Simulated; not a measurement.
**Single-point calculation, with input and output: Si₃N₂**

- system: Si₃N₂ (P6/mmm, 5 atoms in the cell)
- method: DFT PBE, scalar-relativistic, plane waves, PAW, spin-polarised

The structure was made by a generator, so it may or may not be a known phase. Figures and captions count atoms from 1; the log counts them from 0 in places.

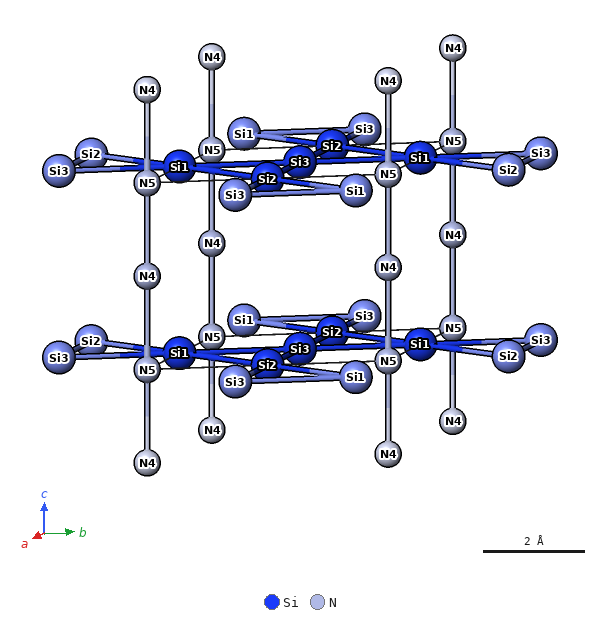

Figure 1. The input geometry (ball-and-stick view of the cell of the calculation, seen slightly off an axis; neighbours outside the cell are drawn fainter; atoms are numbered from 1 in the order of the input). An atom can appear more than once, as a periodic image.

### Input
```yaml
crystal:
  lattice:
    - [4.94224677, 0.0, 0.0]
    - [-2.47112339, 4.28011125, 0.0]
    - [0.0, 0.0, 3.73281802]
  atoms:
    - { symbol: Si, position: [0.5, 0.0, 0.0] }
    - { symbol: Si, position: [0.0, 0.5, 0.0] }
    - { symbol: Si, position: [0.5, 0.5, 0.0] }
    - { symbol: "N", position: [0.0, 0.0, 0.5], spin: 1.0 }
    - { symbol: "N", position: [0.0, 0.0, 0.0], spin: 1.0 }
basis:
  ecutwfc: 420
kpoints:
  mp_grid: { grid: [6, 6, 6] }
hamiltonian:
  xc: pbe
scf:
  occupations: { method: gaussian, width: 0.1 }
  lower_state_search: "off"
output:
  forces: true
  stress: true
  eigenvalues: true
  populations: true
magnetization:
  spin_polarized: true
```

Run on 1 thread of AMD EPYC (Zen 5), 16 GiB of memory available, shared host.

Command:
```bash
dft run input.yaml --threads 1 --pin off --max-ram 2560MiB --backend cpu --events-out ev --progress --plain --runs-dir out
```

### What the program printed
```
Engine: dft, x86_64-unknown-linux-gnu
Pseudopotentials: kind: paw
Pseudopotential: Si, paw, valence charge 4, recommended cutoff 420 eV (normal), Si.paw
Pseudopotential: N, paw, valence charge 5, recommended cutoff 420 eV (normal), N.paw
Functional definition: PBE
  parameter kappa = 0.804
  parameter beta = 0.06672455060314922
  exchange = pbe_x(kappa = kappa, mu = beta*pi^2/3)
  correlation = pbe_c(beta = beta)
Crystal: 5 atoms, lattice volume = 78.962 Å³
Basis set: ecut = 420 eV, 1555 PW (Γ), exchange–correlation on 72×72×50 points (8 copies of the dense FFT grid, shifted against one another)
Bands: 17, of which v1, the nominal top of the filled ones, is band 11 counted from 1 (10 counted from 0)
Symmetry: 24 space group operations
Space group: P6/mmm (ITA 191), of the structure as read, at distance tolerance 4.3e-5 Å
Magnetic group: BNS 191.233 (UNI 1463), of the structure as read, at distance tolerance 4.3e-5 Å
k-points: 28 of 216
Non-local potential: Si, projectors of the file, l = 0: 2, l = 1: 2, l = 2: 2
Non-local potential: N, projectors of the file, l = 0: 2, l = 1: 2, l = 2: 1
PAW form: soft (Blöchl's): semilocal exchange-correlation on the pseudo side does not see the compensation charge
PAW one-centre angular grid: Si, 110 points (default); XC on 64 Gauss nodes
PAW one-centre angular grid: N, 110 points (default); XC on 64 Gauss nodes
Initial density: superposition of atomic densities (chi_scale 0.1, normalization cell, long waves kept (reshape's long-wave potential 0.14 eV rms))
Starting moments: Σ|m| = 2 μB on 2 of 5 sites
Initial wavefunctions: pseudopotential atomic-orbital guess
Functional: x = pbe(κ = 0.804, μ = 0.2195149727645171), c = pbe(β = 0.06672455060314922)
SCF iter   1: F=—  HF=-2666.719198 eV  |F-HF|=—  |Δ(HF+E_count)|=         —  Δρ=6.34e-2 (↑6.34e-2 ↓2.89e-2)  dr2=1.24e1  dr2_m=4.40e-1  M=0.678 μB ∫|m|=0.906 μB  β_m=0.30  ethr=3.10e-3  ⟨swp⟩=6.8  Hψ=5642  notcnv=0
preconditioner: auto → none  [metal: Δε(μ)=0.021 eV  Ē_g=8.178 eV  σ=0.100 eV  W_gap=0.12  n_scr=8 (ndim 8)  ℏωp=19.6 eV  f_vac=0.000  D(μ)=2.93/eV (n_scr^D=26)  sad-step TF]
SCF iter   2: F=—  HF=-2665.473189 eV  |F-HF|=—  |Δ(HF+E_count)|=    1.25e0  Δρ=3.05e-2 (↑3.05e-2 ↓1.60e-2)  dr2=9.41e-1  dr2_m=2.00e-1  M=0.851 μB ∫|m|=0.993 μB  β_m=0.30  ethr=3.10e-3  ⟨swp⟩=2.5  Hψ=2306  notcnv=0  defer=52
SCF iter   3: F=—  HF=-2665.406853 eV  |F-HF|=—  |Δ(HF+E_count)|=   6.63e-2  Δρ=2.04e-2 (↑1.61e-2 ↓2.04e-2)  dr2=6.24e-1  dr2_m=1.01e-1  M=0.855 μB ∫|m|=1.016 μB  β_m=0.30  ethr=3.10e-3  ⟨swp⟩=2.5  Hψ=1776  notcnv=0  defer=64
SCF iter   4: F=—  HF=-2665.378246 eV  |F-HF|=—  |Δ(HF+E_count)|=   2.86e-2  Δρ=1.72e-2 (↑1.72e-2 ↓9.56e-3)  dr2=2.25e-1  dr2_m=7.83e-2  M=0.742 μB ∫|m|=0.923 μB  β_m=0.30  ethr=2.83e-3  ⟨swp⟩=2.2  Hψ=1494  notcnv=0  defer=61
SCF iter   5: F=—  HF=-2665.358115 eV  |F-HF|=—  |Δ(HF+E_count)|=   2.01e-2  Δρ=9.00e-3 (↑9.00e-3 ↓7.54e-3)  dr2=3.95e-3  dr2_m=4.79e-2  M=0.706 μB ∫|m|=0.899 μB  β_m=0.30  ethr=1.02e-3  ⟨swp⟩=2.5  Hψ=1720  notcnv=0  defer=66
SCF iter   6: F=—  HF=-2665.373618 eV  |F-HF|=—  |Δ(HF+E_count)|=   1.55e-2  Δρ=6.67e-3 (↑6.11e-3 ↓6.67e-3)  dr2=7.48e-4  dr2_m=2.95e-2  M=0.678 μB ∫|m|=0.878 μB  β_m=0.30  ethr=1.79e-5  ⟨swp⟩=2.1  Hψ=1612  notcnv=0  defer=66
SCF iter   7: F=—  HF=-2665.382933 eV  |F-HF|=—  |Δ(HF+E_count)|=   9.31e-3  Δρ=5.08e-3 (↑5.07e-3 ↓5.08e-3)  dr2=4.50e-5  dr2_m=1.86e-2  M=0.659 μB ∫|m|=0.864 μB  β_m=0.30  ethr=3.40e-6  ⟨swp⟩=2.2  Hψ=1468  notcnv=0  defer=66
Mixer restart at iter 7: flushing history
spin-set hold released at iteration 7 (site moments contracting): the magnetisation degrees of freedom join the quasi-Newton model from the next iteration; the mixer history was flushed
SCF iter   8: F=—  HF=-2665.388682 eV  |F-HF|=—  |Δ(HF+E_count)|=   5.75e-3  Δρ=4.09e-3 (↑4.09e-3 ↓4.01e-3)  dr2=2.26e-5  dr2_m=1.19e-2  M=0.645 μB ∫|m|=0.854 μB  β_m=0.56  ethr=2.05e-7  ⟨swp⟩=2.7  Hψ=1654  notcnv=0  defer=68
SCF iter   9: F=—  HF=-2665.399277 eV  |F-HF|=—  |Δ(HF+E_count)|=   1.06e-2  Δρ=1.97e-3 (↑9.44e-4 ↓1.97e-3)  dr2=9.05e-3  dr2_m=6.16e-4  M=0.593 μB ∫|m|=0.812 μB  β_m=0.45  ethr=1.03e-7  ⟨swp⟩=3.6  Hψ=2273  notcnv=0  defer=68
SCF iter  10: F=—  HF=-2665.398532 eV  |F-HF|=—  |Δ(HF+E_count)|=   7.45e-4  Δρ=7.37e-4 (↑6.93e-4 ↓7.37e-4)  dr2=6.69e-4  dr2_m=2.72e-4  M=0.591 μB ∫|m|=0.820 μB  β_m=0.55  ethr=1.03e-7  ⟨swp⟩=3.3  Hψ=2100  notcnv=0  defer=68
SCF iter  11: F=—  HF=-2665.398912 eV  |F-HF|=—  |Δ(HF+E_count)|=   3.80e-4  Δρ=7.74e-4 (↑7.74e-4 ↓4.79e-4)  dr2=1.23e-3  dr2_m=8.18e-5  M=0.589 μB ∫|m|=0.813 μB  β_m=0.43  ethr=1.03e-7  ⟨swp⟩=2.9  Hψ=1859  notcnv=0  defer=69
SCF iter  12: F=—  HF=-2665.398793 eV  |F-HF|=—  |Δ(HF+E_count)|=   1.19e-4  Δρ=2.48e-4 (↑2.10e-4 ↓2.48e-4)  dr2=1.32e-5  dr2_m=3.58e-5  M=0.587 μB ∫|m|=0.813 μB  β_m=0.58  ethr=1.03e-7  ⟨swp⟩=2.5  Hψ=1665  notcnv=0  defer=69
SCF iter  13: F=—  HF=-2665.398837 eV  |F-HF|=—  |Δ(HF+E_count)|=   4.46e-5  Δρ=7.59e-5 (↑6.00e-5 ↓7.59e-5)  dr2=8.23e-7  dr2_m=3.30e-6  M=0.586 μB ∫|m|=0.811 μB  β_m=0.79  ethr=5.99e-8  ⟨swp⟩=2.0  Hψ=1537  notcnv=0  defer=69
SCF iter  14: F=—  HF=-2665.398844 eV  |F-HF|=—  |Δ(HF+E_count)|=   6.84e-6  Δρ=5.85e-5 (↑3.63e-5 ↓5.85e-5)  dr2=1.26e-6  dr2_m=1.57e-6  M=0.583 μB ∫|m|=0.808 μB  β_m=0.89  ethr=3.74e-9  ⟨swp⟩=2.6  Hψ=1629  notcnv=0  defer=69
SCF iter  15: F=—  HF=-2665.398848 eV  |F-HF|=—  |Δ(HF+E_count)|=   3.85e-6  Δρ=3.74e-5 (↑2.27e-5 ↓3.74e-5)  dr2=4.70e-7  dr2_m=6.23e-7  M=0.580 μB ∫|m|=0.804 μB  β_m=0.95  ethr=3.74e-9  ⟨swp⟩=2.0  Hψ=1511  notcnv=0  defer=69
iter 16 did not close the SCF: its close was put off for a magnetic moment that had not settled (scf_convergence_deferred on its scf_iter line)
SCF iter  16: F=-2665.398850 eV  HF=-2665.398850 eV  |F-HF|=1.52e-8  |Δ(HF+E_count)|=   1.97e-6  Δρ=1.15e-5 (↑8.10e-6 ↓1.15e-5)  dr2=6.37e-8  dr2_m=5.79e-8  M=0.576 μB ∫|m|=0.801 μB  β_m=0.97  ethr=4.55e-10  ⟨swp⟩=7.8  Hψ=5206  notcnv=0
iter 17 did not close the SCF: its close was put off for a magnetic moment that had not settled (scf_convergence_deferred on its scf_iter line)
SCF iter  17: F=-2665.398850 eV  HF=-2665.398850 eV  |F-HF|=2.60e-9  |Δ(HF+E_count)|=   1.64e-7  Δρ=2.54e-6 (↑2.54e-6 ↓2.03e-6)  dr2=5.32e-9  dr2_m=3.18e-9  M=0.574 μB ∫|m|=0.800 μB  β_m=0.99  ethr=2.90e-10  ⟨swp⟩=2.2  Hψ=3405  notcnv=0
SCF iter  18: F=-2665.398850 eV  HF=-2665.398850 eV  |F-HF|=1.15e-9  |Δ(HF+E_count)|=   1.07e-8  Δρ=8.48e-7 (↑8.48e-7 ↓7.85e-7)  dr2=8.26e-11  dr2_m=4.62e-10  M=0.574 μB ∫|m|=0.800 μB  ethr=2.42e-11  ⟨swp⟩=1.2  Hψ=2686  notcnv=0
SCF 1 converged in 18 iterations: F = -2665.398850 eV  dr2 = 8.26e-11
  greatest PAW one-centre occupation: 0.850 electrons in one spin orbital (limit 2), on the N atom at site 3 (counted from 0), in its partial waves of l = 0
```

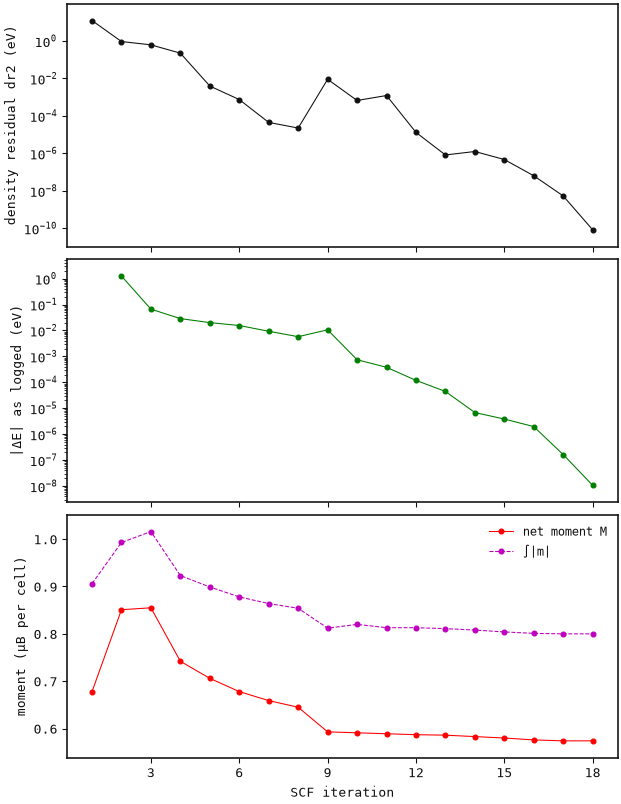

Figure 2. Convergence of the self-consistent field: density residual dr2, size of the energy change and magnetic moment against the SCF iteration. The residual comes down, with one marked jump up, by a factor of about 400, at step 9. The net moment goes from 0.7 to 0.6 μB per cell.

```
SCF converged after 18 iterations
Magnetization: 0.5742 μB (11.2871 up, 10.7129 down)
Absolute magnetization: 0.8014 μB (∫|ρ↑−ρ↓|, with the PAW one-centre terms)
Spin contamination: 0.0824 ħ² per cell (⟨S²⟩ above its minimum at these occupations)
Per-site moments (μB) at R_I (Å): [(-0.010914441742057898, 1.0193383957657407), (-0.010914441742057943, 1.0193383957657407), (-0.010914441742057942, 1.0193383957657407), (0.4677782214532068, 0.7698937166250001), (0.029131024236383436, 0.7698937166250001)]
Free energy (F): -2665.398850 eV
Harris-Foulkes:  -2665.398850 eV  (|F-HF|=1.15e-9)
Internal energy: -2665.383876 eV  (E = F + TS)
E sigma→0 (E₀):  -2665.391363 eV
Entropy (-TS):   -0.014974 eV (-2.995 meV/atom)
Fermi energy:    6.213218 eV
--- Per-component energies (eV) ---
  E_band       = 1.390304
  E_kinetic    = 355.590129
  E_local      = -614.924111  (includes V_loc(G=0)·N_el)
  E_nonlocal   = 172.284638
  E_hartree    = 205.604624
  E_xc         = -279.192737
  E_vxc        = -283.832318  (∫ρ·V_xc dr)
  E_paw        = -1786.528307  (= ΣΔE_a)
  E_vpaw       = -38.937359  (= ΣTr[D̂ρ^β])
  E_aug_tail   = 0.000169  (compensation charges beyond the density's cutoff)
  E_ewald      = -718.218281
  E_smearing   = -0.014974  (= −TS)
  E_closure    = 0.000000  (closes the sum)
  Σ components = -2665.398850   (vs F -2665.398850, Δ=0.00e0)
--- Forces (eV/Å), atoms counted from 1 ---
  atom   1  Si     0.00000000     0.00000000     0.00000000
  atom   2  Si    -0.00000000     0.00000000     0.00000000
  atom   3  Si    -0.00000000     0.00000000     0.00000000
  atom   4  N     -0.00000000    -0.00000000     0.00000000
  atom   5  N      0.00000000     0.00000000     0.00000000
  max |Σ_I F_I| component: 2.24e-30 eV/Å
--- Stress (GPa, compression-positive) ---
       -0.089891      -0.000000       0.000000
       -0.000000      -0.089891       0.000000
        0.000000       0.000000     -14.077210
  P = ⅓ Tr σ = -4.7523 GPa (-47.523 kbar)
--- Band table (eV; the first three rows and the last of 56) ---
  k-point 0 ↑: bands = ["-10.6617", "-4.7387", "-3.3848", "-0.4166", "-0.1333", "-0.1333", "0.4552", "1.8300", "1.8300", "5.8320", "5.8320", "6.0663", "9.0649", "9.0649", "10.2592", "10.8512", "10.8512"]
  k-point 1 ↑: bands = ["-10.4475", "-5.4143", "-3.7539", "0.0318", "0.0318", "0.5432", "1.0897", "1.9874", "1.9874", "4.8824", "5.3748", "5.3748", "9.1313", "9.1313", "9.8500", "9.8500", "11.6262"]
  k-point 2 ↑: bands = ["-9.8368", "-6.9508", "-3.6134", "0.4372", "0.4372", "0.7328", "2.3571", "2.3571", "3.0381", "4.1231", "4.4528", "4.4528", "8.3854", "8.3854", "9.2837", "9.2837", "9.8065"]
  k-point 27 ↓: bands = ["-8.8602", "-7.1037", "-3.4017", "-3.4017", "2.2102", "2.7222", "2.7222", "2.7695", "2.7695", "6.7924", "6.8791", "6.8791", "7.4829", "7.5610", "7.7931", "7.7931", "9.8198"]
--- Löwdin populations: 5 sites ---
  site symbol       q [e]    m [muB]
     0     Si      3.6612    -0.0401
     1     Si      3.6612    -0.0401
     2     Si      3.6612    -0.0401
     3      N      5.3632     0.6622
     4      N      5.3492     0.0314
  spilling = 0.013812 (of n_electrons = 22.000000)
```

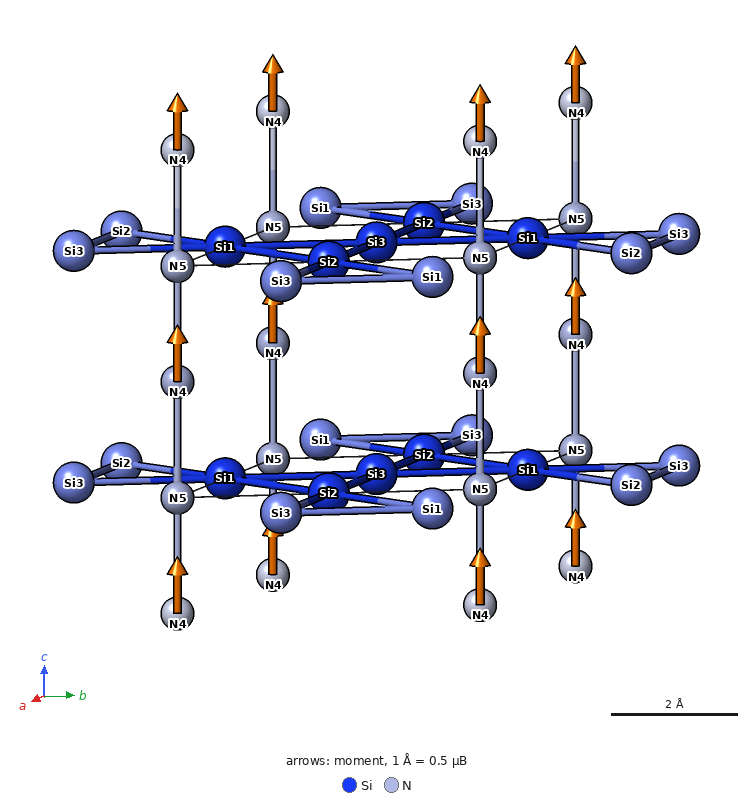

Figure 3. Magnetic moments of the sites as orange arrows (ball-and-stick view of the cell of the calculation, seen slightly off an axis; neighbours outside the cell are drawn fainter; atoms are numbered from 1 in the order of the input); small moments hardly show. The run is collinear, so the axis drawn is arbitrary. Site moments: N4 (0.47 μB). They are counted near the atoms and needn't add up to the moment of the cell.

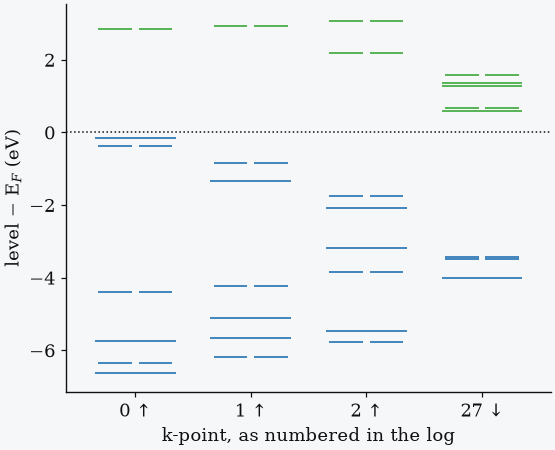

Figure 4. Kohn–Sham levels near the Fermi level (dotted) at the few k-points that the log prints; levels within 0.02 eV of each other stand side by side. The system is metallic on the full mesh.

### Key numbers

| quantity | value |
| --- | --- |
| outcome | converged |
| space group (tolerance 0.01 Å) | P6/mmm (191) |
| electrons treated | 22 |
| free energy | −2665.3989 eV |
| Fermi energy | 6.213 eV |
| gap on the k-point mesh | none (metallic) |
| net moment of the cell | 0.57 μB |
| integrated absolute moment | 0.80 μB |
| pressure | −4.75 GPa |
| largest force (length of the vector) | under 0.001 eV/Å |
| wall time | 3 s |
| peak memory | 0.4 GiB |
